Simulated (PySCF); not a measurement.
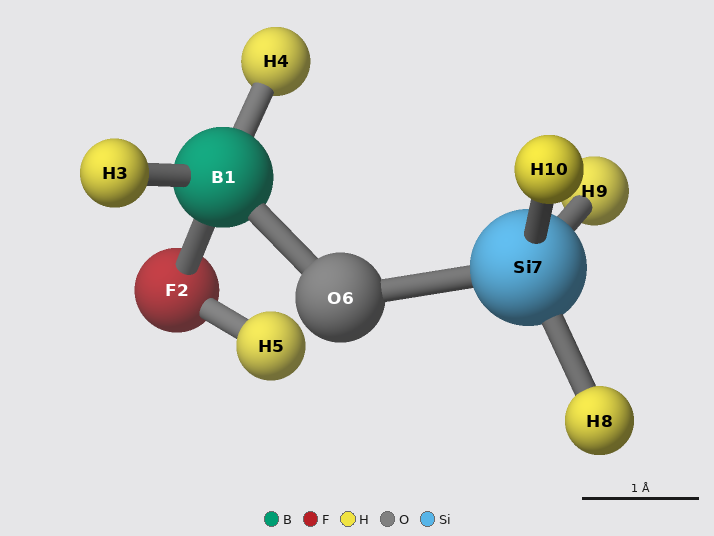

Orthographic view with a scale bar. The geometry was computed by a saddle-point search with PBE0-D4/def2-TZVP.

Write Cartesian coordinates in Å in the frame of the picture: x to the right, y up, z towards the viewer, origin at the mean of the atomic positions.

```xyz
10
BFH6OSi
B   -1.25   0.54  -0.12
F   -1.65  -0.44  -1.37
H   -2.20   0.58   0.61
H   -0.79   1.55  -0.58
H   -0.84  -0.93  -0.81
O   -0.23  -0.51   0.24
Si   1.40  -0.24   0.46
H    2.02  -1.57   0.66
H    1.97   0.42  -0.74
H    1.58   0.61   1.66
```

Cost: a run of the calculation behind this (10 atoms in its input) took 1.7 min of wall time on 4 threads of Arm Neoverse V1. The host was shared with other jobs, which can slow a run.
